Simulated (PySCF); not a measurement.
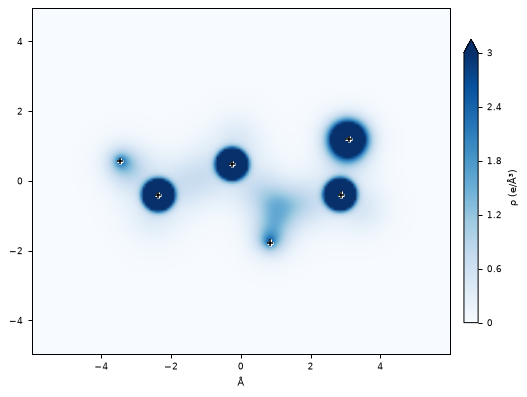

The electron density on a plane through atoms (crosses mark nuclei in the plane).

Level of theory: PySCF, PBE0/pcSseg-1, SCF density, gas phase, non-relativistic.

Candidates:
A. C2H13FN2Si3
B. C2H7ClSi (SMILES [H][Si](C)(C)Cl)
C. C2H15N3Si3

Question: Which system is this?

Answer: Candidate A: C2H13FN2Si3 on the plane of atoms Si3, Si7 and H18, which holds Si, F and H. Si–F (1.62 Å): ρ is about 1.1 e/Å³ halfway.

Run times: 3 timed runs behind this (PBE0/pcSseg-1 NMR shielding; inputs of 11 to 23 atoms) took 13 to 94 s of wall time each, on one thread of Arm Neoverse V1 or Arm Neoverse V2. The hosts were shared with other jobs, which can slow a run.
